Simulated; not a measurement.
# C5H12O (1-pentanol) at CCSD(T)/6-31G(d) (spherical functions)

Aim: the electronic atomisation energy of C5H12O (1-pentanol) at CCSD(T)/6-31G* (spherical functions), from 4 runs. 

The results are computed with an electronic-structure code.

42 further runs of the same task are left out: 42 set aside as unsound or not needed. Runs told in other sessions of the task aren't counted.

### Step 1. Starting point

The species is C5H12O (18 atoms), meant as a singlet with charge 0. SMILES: `CCCCCO`. The shape is that of a PBE0-D4/def2-TZVP optimisation. This is one conformer, not always the lowest.

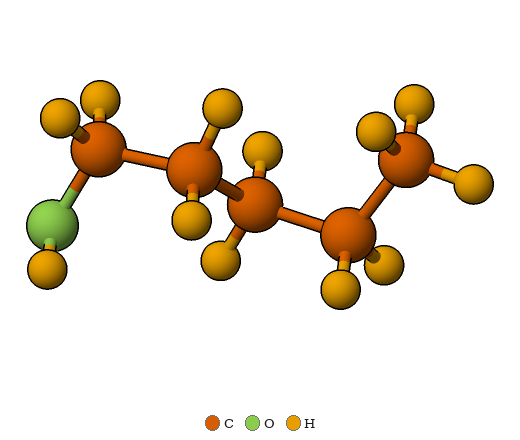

The structure, seen from a chosen angle (carbon orange, oxygen green, hydrogen amber).

### Step 2. A single-point energy at CCSD(T)/6-31G(d) (spherical functions)

molecule.yaml reads:

```yaml
crystal:
  periodic: [false, false, false]
  atoms:
    - symbol: C
      position_ang: [0.257070, -1.665810, 1.719650]
    - symbol: C
      position_ang: [0.588090, -0.190830, 1.557800]
    - symbol: C
      position_ang: [-0.228170, 0.516080, 0.484160]
    - symbol: C
      position_ang: [0.009850, -0.004720, -0.924300]
    - symbol: C
      position_ang: [-0.700970, 0.806760, -1.991060]
    - symbol: O
      position_ang: [-0.283520, 2.156820, -2.040060]
    - symbol: H
      position_ang: [0.823830, -2.111450, 2.540380]
    - symbol: H
      position_ang: [-0.806160, -1.806530, 1.936360]
    - symbol: H
      position_ang: [0.487770, -2.236820, 0.817100]
    - symbol: H
      position_ang: [0.428760, 0.319330, 2.513390]
    - symbol: H
      position_ang: [1.655030, -0.078060, 1.330270]
    - symbol: H
      position_ang: [-0.003510, 1.586420, 0.501470]
    - symbol: H
      position_ang: [-1.295920, 0.425180, 0.721560]
    - symbol: H
      position_ang: [1.088230, -0.010360, -1.138480]
    - symbol: H
      position_ang: [-0.320600, -1.045420, -1.013480]
    - symbol: H
      position_ang: [-0.576870, 0.326450, -2.971460]
    - symbol: H
      position_ang: [-1.773970, 0.840750, -1.781320]
    - symbol: H
      position_ang: [0.651100, 2.172200, -2.262000]
basis:
  gaussian:
    orbitals: 6-31G_st_-spherical.json
total_charge: 0
correlation:
  method: ccsd_t
  frozen_orbitals: {C: 1, H: 0, O: 1}
accuracy: high
scf:
  omitted_lower_state_checks: [cluster_reference, increment]
```

The basis set 6-31G* is read from a file made from the Basis Set Exchange's data (not shown).

Started as:

```sh
$ dft run molecule.yaml --threads 1 --pin off --max-ram 3480MiB --events-out events.jsonl --progress --plain --runs-dir runs
```

The log of the run, shortened:

```text
Warning: RAYON_NUM_THREADS=1 ignored (pool sized by the plan → 1); use --threads N
Functional definition: HF
  name "HF"
[...]
2820 factors; integrals over basis functions are off by at most 8.7e-9 eV
[...]
mean field -7379.06254804 eV, -271.1755469323 hartree, gradient 1.4e-8 eV, S^2 0.000000; 0 other end points of the search recorded, 0 dependent functions left out
6 core orbitals not correlated: weight in the atoms' cores, before any rotation towards them, 1.000 or more for the frozen orbitals, at most 0.000 for the correlated occupied ones
reference -7379.06254804 eV, -271.1755469323 hartree; 19, 19 occupied and 83, 83 virtual orbitals, 2820 factors
second order -22.53985551 eV of doubles, -0.00000000 eV of singles
cycle   1  -23.68649284 eV  change    -1.1e0 eV  update   9.7e-2
[...]
cycle  20  -24.43296383 eV  change   9.6e-10 eV  update   1.8e-9
perturbative correction -0.63562601 eV, -0.0233588252 hartree
Total energy: -7404.13113789 eV, -272.0968006171 hartree
Checks for a lower state left out: cluster_reference, increment
```

Run time: 80 s. Hardware: 1 thread of Arm Neoverse V2, shared host; peak memory 1.1 GiB.

### Step 3. The C atom

run.yaml reads:

```yaml
crystal:
  periodic: [false, false, false]
  atoms:
    - {symbol: C, position_ang: [0.000000, 0.000000, 0.000000]}
basis:
  gaussian:
    orbitals: 6-31G_st_-spherical.json
magnetization:
  spin_polarized: true
  initial_magnetization: 2
correlation:
  method: ccsd_t
  frozen_orbitals: {C: 1}
accuracy: high
scf:
  omitted_lower_state_checks: [cluster_reference, increment]
```

The basis set 6-31G* is read from a file made from the Basis Set Exchange's data (not shown).

Started as:

```sh
$ dft run run.yaml --threads 1 --pin off --max-ram 3480MiB --events-out events.jsonl --progress --plain --runs-dir runs
```

The log of the run, shortened:

```text
Warning: RAYON_NUM_THREADS=1 ignored (pool sized by the plan → 1); use --threads N
Functional definition: HF
  name "HF"
[...]
96 factors; integrals over basis functions are off by at most 1.1e-9 eV
[...]
mean field -1025.34072536 eV, -37.6805766559 hartree, gradient 9.8e-8 eV, S^2 2.004711; 3 other end points of the search recorded, 0 dependent functions left out
1 core orbitals not correlated: weight in the atoms' cores, before any rotation towards them, 1.000 or more for the frozen orbitals, at most 0.000 for the correlated occupied ones
reference -1025.34072536 eV, -37.6805766559 hartree; 3, 1 occupied and 10, 12 virtual orbitals, 96 factors
second order -1.38407350 eV of doubles, -0.00000000 eV of singles
cycle   1  -1.72644697 eV  change   -3.4e-1 eV  update   4.3e-2
[...]
cycle  15  -1.89880599 eV  change   4.2e-10 eV  update  1.5e-10
perturbative correction -0.02499398 eV, -0.0009185119 hartree
Total energy: -1027.26452533 eV, -37.7512750009 hartree
Checks for a lower state left out: cluster_reference, increment
```

It took 0.14 s on 1 thread of Arm Neoverse V2, shared host.

### Step 4. The H atom: the energy at UHF/6-31G(d) (spherical functions)

molecule.yaml reads:

```yaml
crystal:
  periodic: [false, false, false]
  atoms:
    - {symbol: H, position_ang: [0.000000, 0.000000, 0.000000]}
basis:
  gaussian:
    orbitals: "6-31G*"
magnetization:
  spin_polarized: true
  initial_magnetization: 1
hamiltonian:
  xc: hf
accuracy: high
```

Run the same way, it converges to -0.49823 Eh (log not shown).

### Step 5. The O atom

input.yaml reads:

```yaml
crystal:
  periodic: [false, false, false]
  atoms:
    - {symbol: O, position_ang: [0.000000, 0.000000, 0.000000]}
basis:
  gaussian: {orbitals: 6-31G_st_-spherical.json}
accuracy: high
scf: {omitted_lower_state_checks: [cluster_reference, increment]}
magnetization: {spin_polarized: true, initial_magnetization: 2}
correlation: {method: ccsd_t, frozen_orbitals: {O: 1}}
```

The basis set 6-31G* is read from a file made from the Basis Set Exchange's data (not shown).

Run the same way, it converges to -74.89475 Eh (log not shown).

### Step 6. Summary of results

Level: CCSD(T)/6-31G* (spherical functions), 6 core orbitals frozen.

| quantity | value |
| --- | --- |
| molecule: total energy | -272.09680 Eh |
| molecule: correlation energy (6 core orbitals frozen) | -921.3 mEh |
| molecule: (T) correction | -23.36 mEh |
| molecule: T1 diagnostic | 0.008 |
| C atom: total energy | -37.75128 Eh |
| C atom: correlation energy (1 core orbital frozen) | -70.7 mEh |
| C atom: (T) correction | -0.92 mEh |
| C atom: ⟨S²⟩ of the reference determinant | 2.005 |
| C atom: T1 diagnostic | 0.006 |
| H atom: total energy | -0.49823 Eh |
| H atom: ⟨S²⟩ | 0.750 |
| O atom: total energy | -74.89475 Eh |
| O atom: correlation energy (1 core orbital frozen) | -111.6 mEh |
| O atom: (T) correction | -0.84 mEh |
| O atom: ⟨S²⟩ of the reference determinant | 2.006 |
| O atom: T1 diagnostic | 0.005 |
| electronic atomisation energy | 67.127 eV |

**Reading.** Taking the molecule apart into free atoms costs 67.13 eV (6477 kJ/mol), before zero-point energy and without spin-orbit coupling. The triples (molecule) make up 2.5 % of the correlation energy. The triples (C atom) make up 1.3 % of the correlation energy. The triples (O atom) make up 0.8 % of the correlation energy.
